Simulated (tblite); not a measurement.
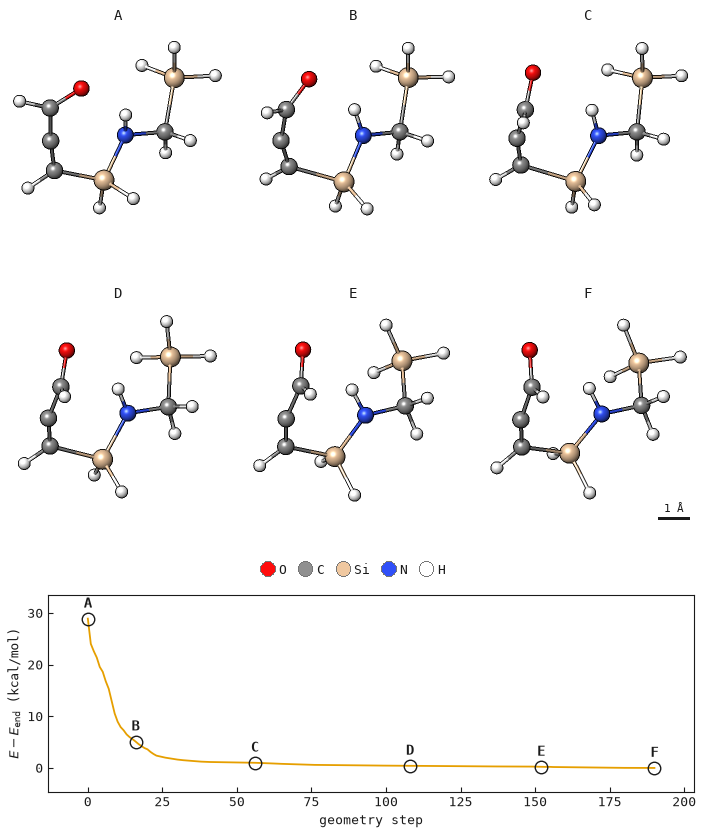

Frames of a relaxation of C$_{4}$H$_{10}$NOSi$_{2}$ (multiplicity 2), marked on the history of the run. The picture is a ball-and-stick view, seen from a free direction.

Level of theory: GFN2-xTB geometry optimisation, gas phase (tblite). 

Question: What happens along the run?

Answer: After 190 geometry steps the energy has fallen by 28.9 kcal/mol. The atom that moves furthest after the best rigid fit is an H atom (1.85 Å). By element the largest moves are H 1.85 Å, O 1.13 Å, C 0.71 Å, N 0.61 Å, Si 0.48 Å. Near-neighbour distances that change, for instance: C–Si 1.804 → 1.928 Å, C–C 1.427 → 1.383 Å, C–C 1.313 → 1.274 Å, H–Si 1.498 → 1.463 Å. Among the angles between lasting bonds that change: C–C–C 175.1° → 161.7°, Si–N–H 107.1° → 118.6°, N–Si–H 107.7° → 118.5°. Among other motions, groups turn about C–Si by about 40°. Cost: 1.3 s on 1 thread of Arm Neoverse V2, with other jobs on the host. From step 0 to 16: an H atom moves most (0.69 Å), energy −23.8 kcal/mol. From step 16 to 56: an H atom moves most (0.74 Å), energy −4.12 kcal/mol. From step 56 to 108: an H atom moves most (0.60 Å), energy −0.59 kcal/mol. From step 108 to 152: H atoms move most (0.58 Å), energy −0.19 kcal/mol. From step 152 to 190: the O atom moves most (0.35 Å), energy −0.22 kcal/mol.

```csv
step,"E − E(0), kcal/mol"
0,0.00
1,-4.89
2,-6.31
3,-7.54
4,-9.36
5,-10.30
6,-12.12
7,-13.58
8,-15.95
9,-18.37
10,-19.96
19,-25.07
29,-27.21
38,-27.70
48,-27.84
57,-27.94
67,-28.17
76,-28.33
86,-28.38
95,-28.44
105,-28.50
114,-28.53
124,-28.60
133,-28.63
143,-28.64
152,-28.70
162,-28.81
171,-28.87
181,-28.91
190,-28.92
```
